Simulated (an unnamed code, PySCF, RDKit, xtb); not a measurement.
**SiN: a search for the lowest isomer**

Given the formula SiN (odd number of electrons) and nothing else, which arrangement of the atoms is the most stable in the gas at 298.15 K, and what are its properties?

Plan: many cheap relaxations first (GFN2-xTB), then density-functional screening, relaxation at B3LYP/6-31G*, vibrations and a final energy. The numbers are computed, not measured.

## (1) Possible bonding patterns

A program enumerates the bonding patterns with one Lewis structure each (two rings at most, one unusual centre or charged pair), with their diastereomers. O–O, O–halogen and N–halogen bonds and N–N–N chains are not drawn. That gives 1 candidate.

```csv
label,SMILES,spin
c152,N#[Si],doublet
```

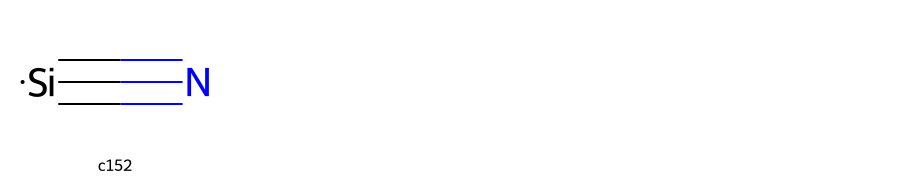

Structural formulas of the candidates.

Candidates are built by distance geometry, with a force field where one applies, in up to four conformers (letters a to d). 2 starts with atoms placed at random are added, to find patterns that the rules miss.

## (2) Cheap relaxation of all starts

All 3 starts are relaxed the same way. One of them, c152a (enumerated, embedded by distance geometry and MMFF94), in full:

The input, start.xyz:

```xyz
2
c152a
N     -1.013717    -1.444272    -3.848082
Si    -2.729506    -1.800679    -4.012137
```

Command:

```bash
$ xtb start.xyz --gfn 2 --opt --uhf 1
```

Standard output, shortened:

```text
* xtb version 6.7.1
[...]
          :  # basis functions                  14          :
[...]
          :  # electrons                         9          :
[...]
          :  Hamiltonian                  GFN2-xTB          :
[...]
          :  net charge                          0          :
          :  unpaired electrons                  1          :
[...]
   *** convergence criteria satisfied after 21 iterations ***
[...]
   *** GEOMETRY OPTIMIZATION CONVERGED AFTER 7 ITERATIONS ***
[...]
   *** convergence criteria satisfied after 3 iterations ***
[...]
         ::                     SUMMARY                     ::
         :::::::::::::::::::::::::::::::::::::::::::::::::::::
         :: total energy              -4.534389272262 Eh    ::
         :: gradient norm              0.000319699714 Eh/a0 ::
         :: HOMO-LUMO gap              3.150426565662 eV    ::
         ::.................................................::
         :: SCC energy                -4.587319011011 Eh    ::
         :: -> isotropic ES            0.015888096085 Eh    ::
         :: -> anisotropic ES          0.013677214319 Eh    ::
         :: -> anisotropic XC         -0.014176171342 Eh    ::
         :: -> dispersion             -0.000602498579 Eh    ::
         :: repulsion energy           0.052929738749 Eh    ::
         :: add. restraining           0.000000000000 Eh    ::
         :: total charge               0.000000000014 e     ::
         :::::::::::::::::::::::::::::::::::::::::::::::::::::
[...]
         5        1.0000           -0.3379537              -9.1962 (HOMO)
         6                         -0.2221777              -6.0458 (LUMO)
[...]
     #   Z          covCN         q      C6AA      α(0)
     1   7          0.822    -0.350    29.562     7.915
     2  14          0.822     0.350   226.550    32.710
[...]
     #   Z sym  total        # sym  WBO       # sym  WBO       # sym  WBO
 ---------------------------------------------------------------------------
     1   7      2.865 --     2      2.865
     2  14      2.865 --     1      2.865
 ---------------------------------------------------------------------------
[...]
molecular dipole:
                 x           y           z       tot (Debye)
 q only:       -1.009      -0.210      -0.096
   full:       -1.952      -0.405      -0.187       5.089
molecular quadrupole (traceless):
[...]
          | TOTAL ENERGY               -4.534389272262 Eh   |
          | GRADIENT NORM               0.000319699714 Eh/α |
          | HOMO-LUMO GAP               3.150426565662 eV   |
           -------------------------------------------------
[...]
```

## (3) The minima found

3 of the 3 relaxations converged; 2 ended on a minimum already found. 1 distinct structure remains:

```csv
label,start,SMILES after,spin,energy (kcal/mol)
c264,random and drawn,N#[Si],doublet,0.0
```

GFN2-xTB has no spin polarisation, so it can't rank spin states and is rough for open shells.

## (4) Single points on the low minima

A choice of the minima (the low ones first, few conformers of a pattern, up to a cap) and the lowest that fell apart get a single point at r2SCAN-D4/def2-SVP on the tight-binding geometry, and one at HF/STO-3G for comparison. The first, c264:

The input, input.yaml:

```yaml
crystal:
  periodic: [false, false, false]
  atoms:
    - symbol: "N"
      position_ang: [-0.382746, -0.071400, -0.355284]
    - symbol: Si
      position_ang: [-0.027044, 0.615270, 1.006784]
basis:
  gaussian:
    orbitals: def2-SVP
magnetization:
  spin_polarized: true
  initial_magnetization: 1
scf:
  lower_state_search: off
hamiltonian:
  xc: {name: r2SCAN}
  dispersion: d4
```

Command:

```bash
$ dft run input.yaml --threads 1 --pin off --max-ram 2610MiB --events-out events.jsonl --progress --plain --runs-dir runs
```

Standard output, shortened:

```text
Warning: RAYON_NUM_THREADS=1 ignored (pool sized by the plan → 1); use --threads N
Functional definition: r2SCAN
  name "r2SCAN"
[...]
368 factors; their error is unknown
[...]
mean field -9358.58125113 eV, -343.9215175049 hartree, gradient 1.6e-6 eV, S^2 0.781929; 0 other end points of the search recorded, 0 dependent functions left out
reference -9358.58125798 eV, -343.9215177565 hartree; 11, 10 occupied and 21, 22 virtual orbitals, 368 factors
Total energy: -9358.58658510 eV, -343.9217135245 hartree
Checks for a lower state left out: stability, starts, cluster_reference, orbital_swaps, neighbouring_geometries, increment
```

It took 0.89 s on 1 thread of Arm Neoverse V2, shared host.

Relative energies in kcal/mol, each column from its lowest structure that stays in one piece:

| label | SMILES | spin | GFN2-xTB | HF/STO-3G | r2SCAN-D4/def2-SVP |
| --- | --- | --- | --- | --- | --- |
| c264 | N#[Si] | doublet | 0.0 | 0.0 | 0.0 |

## (5) Third filter: density-functional geometries

1 candidate is relaxed at B3LYP/6-31G* (chosen among the lowest in one piece). The first, c264:

The input, input.yaml:

```yaml
crystal:
  periodic: [false, false, false]
  atoms:
    - symbol: N
      position_ang: [-0.382746, -0.071400, -0.355284]
    - symbol: Si
      position_ang: [-0.027044, 0.615270, 1.006784]
basis:
  gaussian: {orbitals: 6-31G_st_-spherical.json}
hamiltonian: {xc: {name: B3LYP}}
relax: {f_tol: 0.003}
magnetization: {spin_polarized: true, initial_magnetization: 1}
```

The basis set 6-31G* is read from a file made from the Basis Set Exchange's data (not shown).

Command:

```bash
$ dft run input.yaml --threads 1 --pin off --max-ram 2610MiB --events-out events.jsonl --progress --plain --runs-dir runs
```

Standard output, shortened:

```text
Warning: RAYON_NUM_THREADS=1 ignored (pool sized by the plan → 1); use --threads N
[...]
Functional definition: B3LYP
  name "B3LYP"
[...]
329 factors; integrals over basis functions are off by at most 2.0e-4 eV
[...]
mean field -9363.84071204 eV, -344.1147991284 hartree, gradient 3.0e-6 eV, S^2 0.771385; 1 other end points of the search recorded, 0 dependent functions left out
[...]
reference -9363.84087152 eV, -344.1148049892 hartree; 11, 10 occupied and 21, 22 virtual orbitals, 329 factors
relax step   1: F+E_penalty+E_count = -9363.84071204 eV  Δ(F+E_penalty+E_count) = +0.000e0 eV  max|allowed force component| = 4.975e-1 eV/Å  Δτ_max = 0.0000 Å  (69 SCF iters, accepted)
[...]
relax step   3: F+E_penalty+E_count = -9363.84404021 eV  Δ(F+E_penalty+E_count) = -7.974e-4 eV  max|allowed force component| = 5.259e-3 eV/Å  Δτ_max = 0.0028 Å  (50 SCF iters, accepted)
[...]
relax step   4: F+E_penalty+E_count = -9363.84404060 eV  Δ(F+E_penalty+E_count) = -3.883e-7 eV  max|allowed force component| = 3.481e-5 eV/Å  Δτ_max = 0.0001 Å  (40 SCF iters, accepted)
329 factors; integrals over basis functions are off by at most 2.2e-4 eV
[...]
mean field -9363.84404060 eV, -344.1149214505 hartree, gradient 8.8e-6 eV, S^2 0.772869; 2 other end points of the search recorded, 0 dependent functions left out
[...]
reference -9363.84419980 eV, -344.1149273010 hartree; 11, 10 occupied and 21, 22 virtual orbitals, 329 factors
Total energy: -9363.84419980 eV, -344.1149273010 hartree
Atom 0 at    -0.384082    -0.073978    -0.360398 Å, force    -0.000009    -0.000018    -0.000035 eV/Å
Atom 1 at    -0.025708     0.617848     1.011898 Å, force     0.000009     0.000018     0.000035 eV/Å
Dipole moment:     0.110245     0.212823     0.422153 e Å
```

Run time: 5.1 s. Hardware: 1 thread of Arm Neoverse V2, shared host.

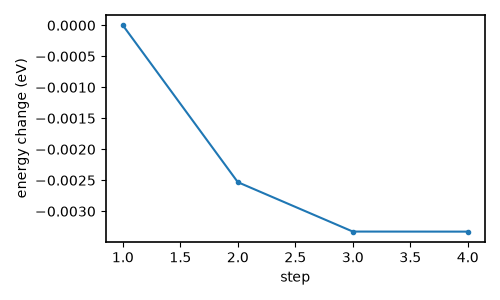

Energy along the run, all evaluated steps.

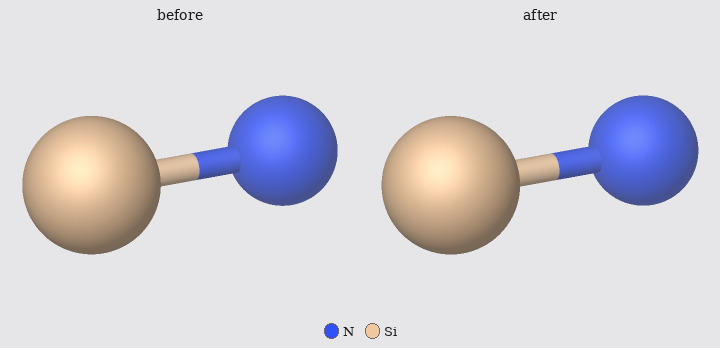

Before and after, at one scale.

After the run. Bond lengths: N1–Si2 1.578 Å.

## (6) After refinement

```
label     spin  r2SCAN-D4/def2-SVP (kcal/mol)  B3LYP/6-31G*, relaxed (kcal/mol)   time
 c264  doublet                            0.0                               0.0  5.1 s
```

## (7) Harmonic analysis of the finalists

The lowest few in one piece go on as finalists. Harmonic vibrations at B3LYP/6-31G* test each finalist and give the zero-point energy and the thermal terms. The first, c264:

The input, input.yaml:

```yaml
crystal:
  periodic: [false, false, false]
  atoms:
    - symbol: N
      position_ang: [0.000000, 0.000000, -0.789027]
    - symbol: Si
      position_ang: [0.000000, 0.000000, 0.789027]
basis:
  gaussian:
    orbitals: 6-31G_st_-spherical.json
magnetization:
  spin_polarized: true
  initial_magnetization: 1
hamiltonian:
  xc: {name: B3LYP}
scf:
  lower_state_search: "off"
phonons: {}
```

The basis set 6-31G* is read from a file made from the Basis Set Exchange's data (not shown).

Command:

```bash
$ dft run input.yaml --threads 1 --pin off --max-ram 2610MiB --events-out events.jsonl --progress --plain --runs-dir runs
```

Standard output, shortened:

```text
Warning: RAYON_NUM_THREADS=1 ignored (pool sized by the plan → 1); use --threads N
[... 2 set-up lines as earlier in the session ...]
[...]
329 factors; integrals over basis functions are off by at most 2.2e-4 eV
[...]
mean field -9363.84404060 eV, -344.1149214505 hartree, gradient 3.3e-6 eV, S^2 0.772869; 0 other end points of the search recorded, 0 dependent functions left out
[...]
reference -9363.84419980 eV, -344.1149273009 hartree; 11, 10 occupied and 21, 22 virtual orbitals, 329 factors
[...]
329 factors; integrals over basis functions are off by at most 2.2e-4 eV
mean field -9363.84404060 eV, -344.1149214505 hartree, gradient 8.7e-7 eV, S^2 0.772869; 0 other end points of the search recorded, 0 dependent functions left out
[...]
reference -9363.84419980 eV, -344.1149273009 hartree; 11, 10 occupied and 21, 22 virtual orbitals, 329 factors
[...]
329 factors; integrals over basis functions are off by at most 2.2e-4 eV
[...]
mean field -9363.84389418 eV, -344.1149160696 hartree, gradient 1.2e-6 eV, S^2 0.773204; 0 other end points of the search recorded, 0 dependent functions left out
[...]
reference -9363.84405331 eV, -344.1149219178 hartree; 11, 10 occupied and 21, 22 virtual orbitals, 329 factors
[...]
329 factors; integrals over basis functions are off by at most 2.1e-4 eV
mean field -9363.84389276 eV, -344.1149160176 hartree, gradient 1.4e-6 eV, S^2 0.772540; 0 other end points of the search recorded, 0 dependent functions left out
[...]
reference -9363.84405202 eV, -344.1149218703 hartree; 11, 10 occupied and 21, 22 virtual orbitals, 329 factors
Total energy: -9363.84419980 eV, -344.1149273009 hartree
Atom 0 at     0.000000     0.000000    -0.789027 Å, force    -0.000000    -0.000000    -0.000012 eV/Å
Atom 1 at     0.000000     0.000000     0.789027 Å, force     0.000000     0.000000     0.000012 eV/Å
Dipole moment:    -0.000000    -0.000000     0.485450 e Å
Vibrations: 1170.43 cm⁻¹, zero-point energy 0.072558 eV
Checks for a lower state left out: stability, starts, cluster_reference, orbital_swaps, neighbouring_geometries, increment
```

Wall time 6 s (1 thread of Arm Neoverse V2, shared host).

## (8) Zero-point energy and free-energy terms

At 298.15 K and 1 atm, ideal gas, rigid rotor and harmonic oscillator:

| label | SMILES | spin | point group | lowest mode (cm⁻¹) | zero-point (kcal/mol) | G − E (kcal/mol) |
| --- | --- | --- | --- | --- | --- | --- |
| c264 | N#[Si] | doublet | C∞v | 1170 | 1.7 | -11.7 |

## (9) Last filter: a higher level

Single points at CCSD(T)/def2-TZVPP on the refined geometries decide the order.

c264, CCSD(T)/def2-TZVPP:

The input, input.yaml:

```yaml
crystal:
  periodic: [false, false, false]
  atoms:
    - {symbol: "N", position_ang: [0.000000, 0.000000, -0.789027]}
    - {symbol: Si, position_ang: [0.000000, 0.000000, 0.789027]}
basis:
  gaussian: {orbitals: def2-TZVPP}
magnetization: {spin_polarized: true, initial_magnetization: 1}
correlation: {method: ccsd_t, frozen_orbitals: {"N": 1, Si: 5}}
scf: {omitted_lower_state_checks: [cluster_reference]}
```

Command:

```bash
$ dft run input.yaml --threads 1 --pin off --max-ram 2610MiB --events-out events.jsonl --progress --plain --runs-dir runs
```

Standard output, shortened:

```text
Warning: RAYON_NUM_THREADS=1 ignored (pool sized by the plan → 1); use --threads N
Functional definition: HF
  name "HF"
[...]
446 factors; integrals over basis functions are off by at most 1.3e-3 eV
[...]
mean field -9341.81908160 eV, -343.3055191364 hartree, gradient 2.1e-6 eV, S^2 1.018728; 16 other end points of the search recorded, 0 dependent functions left out
6 core orbitals not correlated: weight in the atoms' cores, before any rotation towards them, 1.000 or more for the frozen orbitals, at most 0.000 for the correlated occupied ones
reference -9341.81908160 eV, -343.3055191364 hartree; 5, 4 occupied and 62, 63 virtual orbitals, 446 factors
second order -6.40966970 eV of doubles, -0.00000000 eV of singles
cycle   1  -6.77375345 eV  change   -3.6e-1 eV  update   1.0e-1
[...]
cycle  22  -7.32243957 eV  change   -2.1e-6 eV  update   5.7e-6
perturbative correction -0.36601677 eV, -0.0134508683 hartree
WARN: the results are in doubt because among natural orbitals the method converges to other amplitudes
Total energy: -9349.50753794 eV, -343.5880646955 hartree
In doubt: among natural orbitals the method converges to other amplitudes
Checks for a lower state left out: cluster_reference
```

Run time: 6.6 s. Hardware: 1 thread of Arm Neoverse V2, shared host.

## (10) Free energies and the winner

Energies in kcal/mol from c264; G adds the thermal terms to the CCSD(T)/def2-TZVPP energy. The columns left of the relaxed level are at the tight-binding geometries.

```
label  SMILES     spin  GFN2-xTB  HF/STO-3G  r2SCAN-D4/def2-SVP  B3LYP/6-31G*  HF/def2-TZVPP  MP2/def2-TZVPP  CCSD(T)/def2-TZVPP    G  share at equilibrium     T1
 c264  N#[Si]  doublet       0.0        0.0                 0.0           0.0            0.0             0.0                 0.0  0.0               100.0 %  0.105
```

Lowest found: c264, `N#[Si]`, a doublet of point group C∞v. Bond lengths: N1–Si2 1.578 Å.

```xyz
2

N     0.0000    0.0000   -0.7890
Si    0.0000    0.0000    0.7890
```

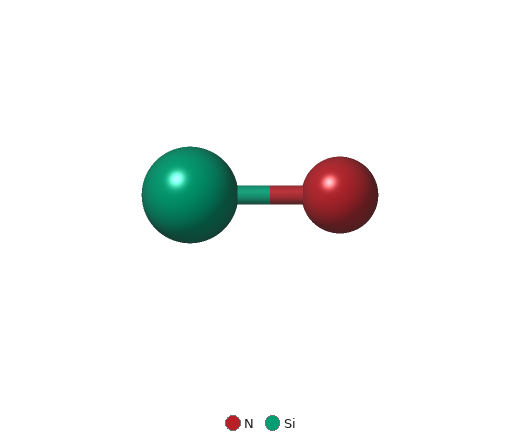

The lowest structure found, seen from a chosen angle (nitrogen red, silicon teal).

## (11) Density, orbitals and dipole (PBE0/def2-TZVPD)

The input, input.yaml:

```yaml
basis:
  gaussian:
    orbitals: def2-TZVPD
crystal:
  periodic: [false, false, false]
  atoms:
    - {symbol: "N", position_ang: [0.000000, 0.000000, -0.789027]}
    - {symbol: Si, position_ang: [0.000000, 0.000000, 0.789027]}
magnetization:
  spin_polarized: true
  initial_magnetization: 1
hamiltonian:
  xc: pbe0
output: {forces: true, orbitals: {seedname: orbitals}}
```

Command:

```bash
$ dft run input.yaml --threads 1 --pin off --max-ram 2610MiB --events-out events.jsonl --progress --plain --runs-dir runs
```

Standard output, shortened:

```text
Warning: RAYON_NUM_THREADS=1 ignored (pool sized by the plan → 1); use --threads N
Functional definition: PBE0
  name "PBE0"
[...]
475 factors; their error is unknown
[...]
mean field -9359.55511697 eV, -343.9573064143 hartree, gradient 9.3e-6 eV, S^2 0.783112; 1 other end points of the search recorded, 0 dependent functions left out
[...]
reference -9359.55513936 eV, -343.9573072370 hartree; 11, 10 occupied and 69, 70 virtual orbitals, 475 factors
Total energy: -9359.55513936 eV, -343.9573072370 hartree
Atom 0 at     0.000000     0.000000    -0.789027 Å, force    -0.000000    -0.000000     0.675922 eV/Å
Atom 1 at     0.000000     0.000000     0.789027 Å, force     0.000000     0.000000    -0.675922 eV/Å
Dipole moment:    -0.000000     0.000000     0.575420 e Å
```

Wall time 3.9 s (1 thread of Arm Neoverse V2, shared host).

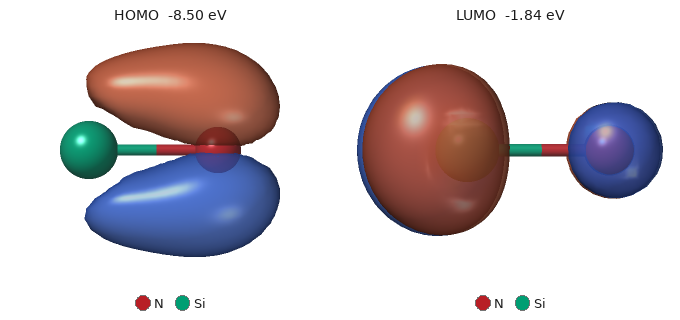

Frontier orbitals of this run (spin up), surfaces at ±0.2 Å^-3/2.

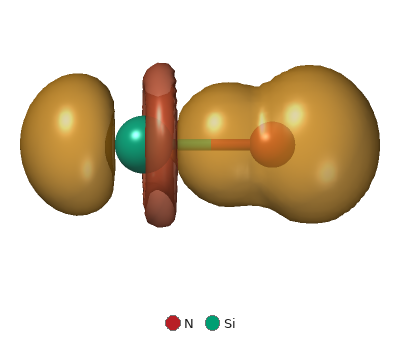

Spin density, surfaces at ±0.03 e/Å³.

## (12) Frequencies after a tight-binding relaxation (GFN2-xTB)

The input, start.xyz:

```xyz
2
c264
N      0.000000     0.000000    -0.789027
Si     0.000000     0.000000     0.789027
```

Command:

```bash
$ xtb start.xyz --gfn 2 --ohess tight --uhf 1
```

Standard output, shortened:

```text
* xtb version 6.7.1
[...]
          :  # basis functions                  14          :
[...]
          :  # electrons                         9          :
[...]
          :  Hamiltonian                  GFN2-xTB          :
[...]
          :  net charge                          0          :
          :  unpaired electrons                  1          :
[...]
   *** convergence criteria satisfied after 14 iterations ***
[...]
   *** GEOMETRY OPTIMIZATION CONVERGED AFTER 4 ITERATIONS ***
[...]
   *** convergence criteria satisfied after 3 iterations ***
[...]
         ::                     SUMMARY                     ::
         :::::::::::::::::::::::::::::::::::::::::::::::::::::
         :: total energy              -4.534389303463 Eh    ::
         :: gradient norm              0.000061223689 Eh/a0 ::
         :: HOMO-LUMO gap              3.150623170411 eV    ::
         ::.................................................::
         :: SCC energy                -4.587368138218 Eh    ::
         :: -> isotropic ES            0.015885500790 Eh    ::
         :: -> anisotropic ES          0.013675788098 Eh    ::
         :: -> anisotropic XC         -0.014176005069 Eh    ::
         :: -> dispersion             -0.000602494285 Eh    ::
         :: repulsion energy           0.052978834754 Eh    ::
         :: add. restraining           0.000000000000 Eh    ::
         :: total charge               0.000000000014 e     ::
         :::::::::::::::::::::::::::::::::::::::::::::::::::::
[...]
         5        1.0000           -0.3379484              -9.1960 (HOMO)
         6                         -0.2221648              -6.0454 (LUMO)
[...]
     #   Z          covCN         q      C6AA      α(0)
     1   7          0.822    -0.350    29.561     7.915
     2  14          0.822     0.350   226.551    32.710
[...]
molecular dipole:
                 x           y           z       tot (Debye)
 q only:        0.000       0.000       1.035
   full:        0.000       0.000       2.002       5.089
molecular quadrupole (traceless):
[...]
          | TOTAL ENERGY               -4.534389303472 Eh   |
          | TOTAL ENTHALPY             -4.527678653801 Eh   |
          | TOTAL FREE ENERGY          -4.551600984682 Eh   |
          | GRADIENT NORM               0.000059902759 Eh/α |
[...]
```

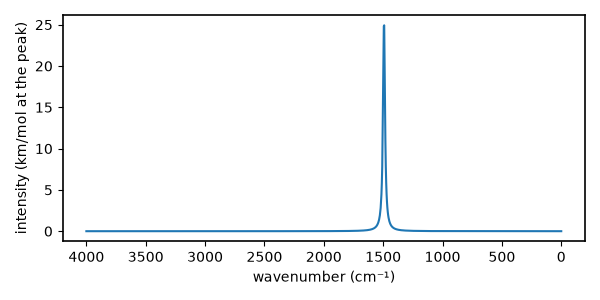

Harmonic infrared spectrum, unscaled, lines broadened by 10 cm⁻¹.

## (13) Electronic excitations (TD-B3LYP/def2-SVPD)

The input, input.py:

```python
# N#[Si]
from pyscf import gto, dft, tdscf

mol = gto.Mole()
mol.atom = [
    ('N', (0.000000, 0.000000, -0.789027)),
    ('Si', (0.000000, 0.000000, 0.789027)),
]
mol.max_memory = 1860
mol.charge = 0
mol.spin = 1
mol.verbose = 3
mol.basis = 'def2-svpd'
mol.build()

calc0 = dft.UKS(mol, xc='b3lyp')
calc0 = calc0.density_fit(auxbasis='def2-universal-jkfit')
calc0.grids.level = 2
calc0.max_cycle = 100
calc0.kernel()
if not calc0.converged:
    calc0 = calc0.newton().run(calc0.mo_coeff, calc0.mo_occ)

etot = calc0.e_tot
print(f'total energy: {etot:.8f} hartree')

td = tdscf.TDA(calc0)
td.nstates = 5
td.kernel()
td.analyze()
roots = td.e * 27.211386
osc = td.oscillator_strength()
print('state   eV      nm      f')
for i, (w, f) in enumerate(zip(roots, osc), 1):
    print('%3d %9.4f %8.1f %9.5f' % (i, w, 1239.842 / w, f))
```

Command:

```bash
$ OMP_NUM_THREADS=1 python input.py
```

Standard output:

```text
WARN: HOMO -0.269292767761082 >= LUMO -0.269292767761085

converged SCF energy = -344.00253404362  <S^2> = 0.77388416  2S+1 = 2.0237432
total energy: -344.00253404 hartree
Excitation energies (eV)
[0.30254988 0.30254988 3.48935658 3.83553202 3.83553203]

** Excitation energies and oscillator strengths **
state   eV      nm      f
  1    0.3025   4098.0   0.00057
  2    0.3025   4098.0   0.00057
  3    3.4894    355.3   0.00939
  4    3.8355    323.3   0.00000
  5    3.8355    323.3   0.00000
```

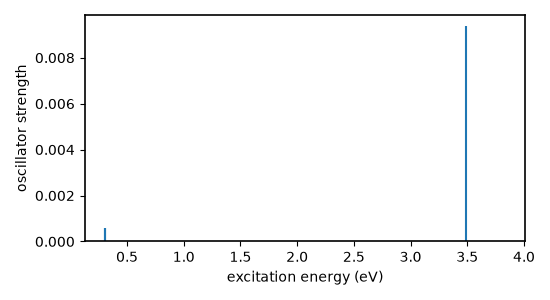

Vertical excitations as sticks.

The roots found:

```
excited state  energy (eV)  strength
            1        0.303    0.0006
            2        0.303    0.0006
            3        3.489    0.0094
            4        3.836    0.0000
            5        3.836    0.0000
```

(Part 1 of 2 ends here.)
